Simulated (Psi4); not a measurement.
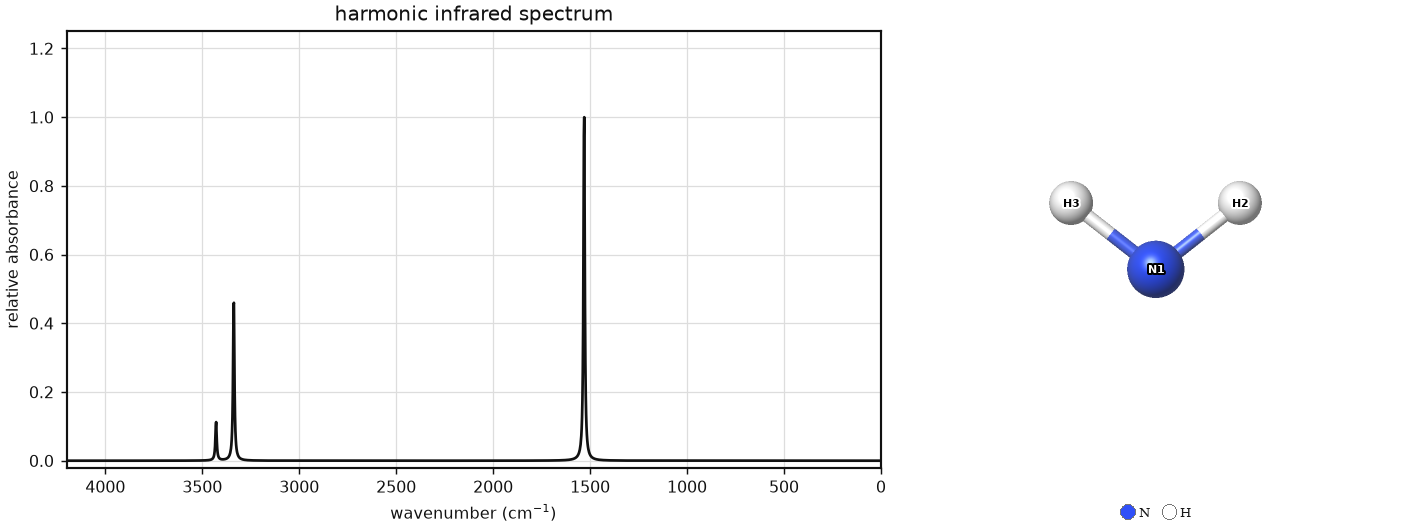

Infrared spectrum of NH₂, SMILES [NH2], doublet. Unscaled harmonic wavenumbers and double-harmonic intensities, B3LYP/def2-TZVP (dispersion D3(BJ)) in Psi4 1.11, at a geometry relaxed at this level, isolated molecule. Lorentzian lines of 8 cm⁻¹ full width. Close modes add up in the curve.

Q: List the modes.

A:
```tsv
cm⁻¹	km/mol
1530.6	25.7
3337.6	12.0
3428.8	2.8
```

Time and hardware: the Psi4 run behind this (3 atoms in its input) took 30 s of wall time on one thread of Intel Xeon Platinum 8488C (Sapphire Rapids). The host was shared with other jobs, which can slow a run.
